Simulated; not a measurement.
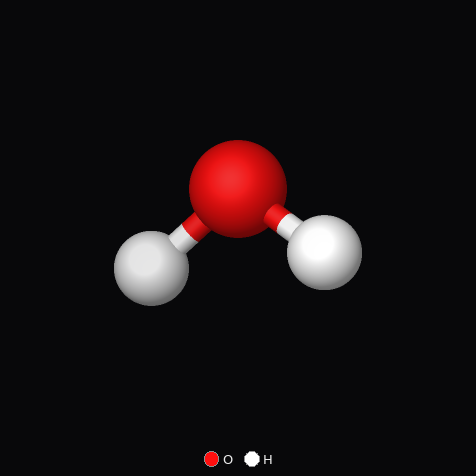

Rendered structure (ball-and-stick style). Every bond is drawn as one stick, whatever its order.

Computed geometry: PBE0-D4/def2-TZVP optimisation.

> Give the formula.

H2O, 3 atoms: 2 hydrogen and 1 oxygen.

> What is the point group of this geometry?

C2v.

More results for the same structure follow; atom numbers are the same in all pictures, views and colours differ.

Shape

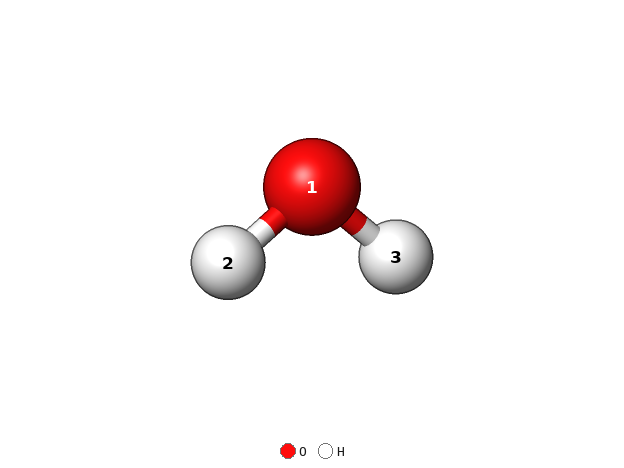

> What is the geometry at O1?

O1 has 2 neighbours (H2 at 0.96, H3 at 0.96 Å); the arrangement is bent.

Charges

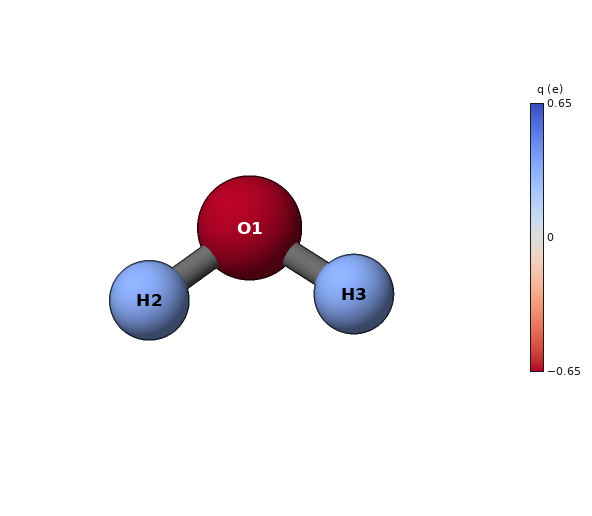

Atoms are coloured by their Mulliken charges. Method: RKS PBE0-D4/def2-TZVP.

List the Mulliken charges.

| atom | value (e) |
| --- | --- |
| O1 | −0.65 |
| H2 | 0.32 |
| H3 | 0.32 |

Vibrations

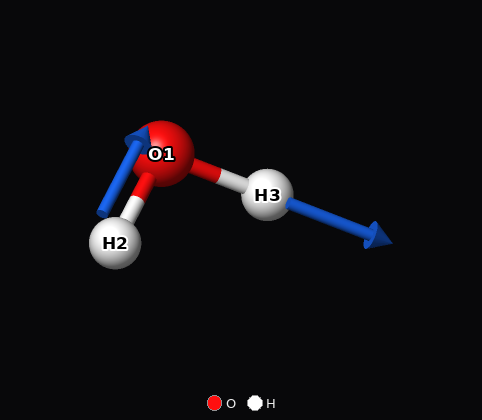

The arrows show one normal mode. Harmonic vibrations computed with RKS PBE0-D4/def2-TZVP at a stationary point of the same level.

> Describe the motion.

Mostly out-of-phase stretching of 2 O–H bonds.

> Estimate its harmonic wavenumber.

3959 cm⁻¹; it is mode 3 of 3 counted from the lowest.

Dipole moment

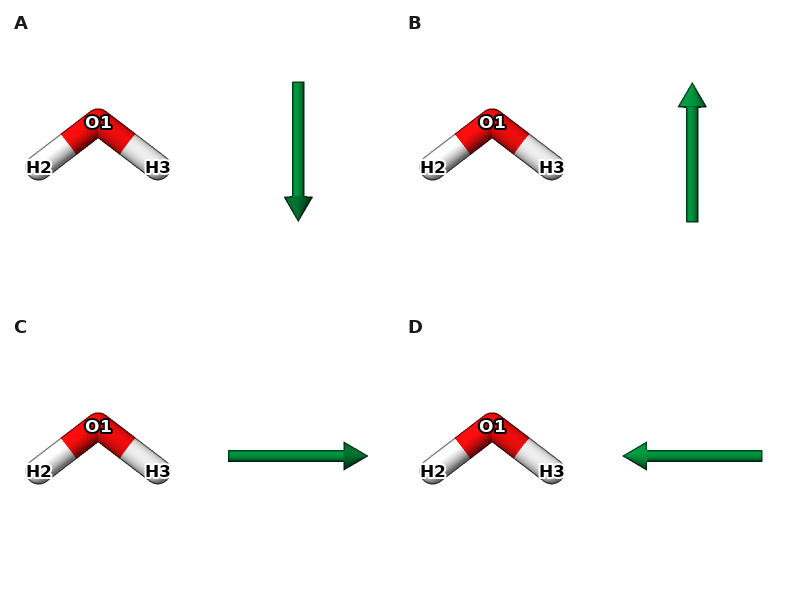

The same molecule four times, each with an arrow. Method: RKS PBE0-D4/def2-TZVP.

> Which arrow points along the dipole moment, from the negative to the positive end?

A. The dipole moment is 2.07 D; it points from the side of O1 to the side of H2, H3 (the outermost atoms at the two ends).

Mulliken values depend strongly on the basis set and can even reverse the polarity of a bond.

Wall time of the runs with 3 atoms in the input: PBE0-D4/def2-TZVP relaxation, 0.45 s; PBE0-D4/def2-TZVP vibrational analysis, 0.55 s. They ran on 4 threads of Arm Neoverse V2. Launch command: `dft run in.yaml --threads 4 --pin off --events-out ev --progress --plain --max-ram 9574MiB`. The times give a sense of scale, and aren't a controlled comparison. The hosts were shared, and the program was a development build.
